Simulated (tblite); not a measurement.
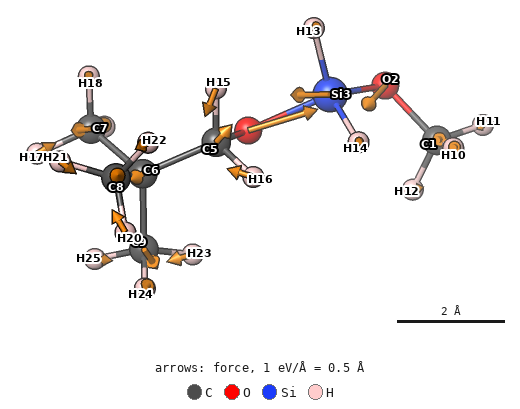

Starting geometry of C₆H₁₆O₂Si with the computed forces as orange arrows. A ball-and-stick model, seen from a free direction.

Level of theory: GFN2-xTB geometry optimisation, gas phase (tblite 0.8.0). 

> Is this structure relaxed? If not, where do the atoms go?

It isn't relaxed: the largest force vector, on an O atom, is 2.83 eV/Å. The final displacements have little in common with the starting forces (cosine between the two patterns 0.21). Over 174 geometry steps the energy falls by 1.688 eV. The largest move after the best rigid fit is that of an H atom, 1.45 Å. Largest moves by element: H 1.45 Å, O 1.22 Å, C 0.70 Å, Si 0.56 Å. Among the contacts that change: O–Si 1.740 → 1.605 Å, O–Si 1.684 → 1.613 Å, C–H 1.138 → 1.097 Å, C–O 1.426 → 1.389 Å. Among the angles between lasting bonds that change: Si–O–C 103.2° → 127.1°, C–O–Si 105.7° → 125.9°, O–Si–O 113.3° → 99.1°. Among other motions, groups turn about C–O by about 95°, O–Si by about 70°, C–C by about 40°.

The GFN2-xTB geometry optimisation behind this (25 atoms in its input) took 2.9 s (wall time) on one thread of Arm Neoverse N1, with a peak memory of 0.18 GiB. The host was shared, so the time is rough.
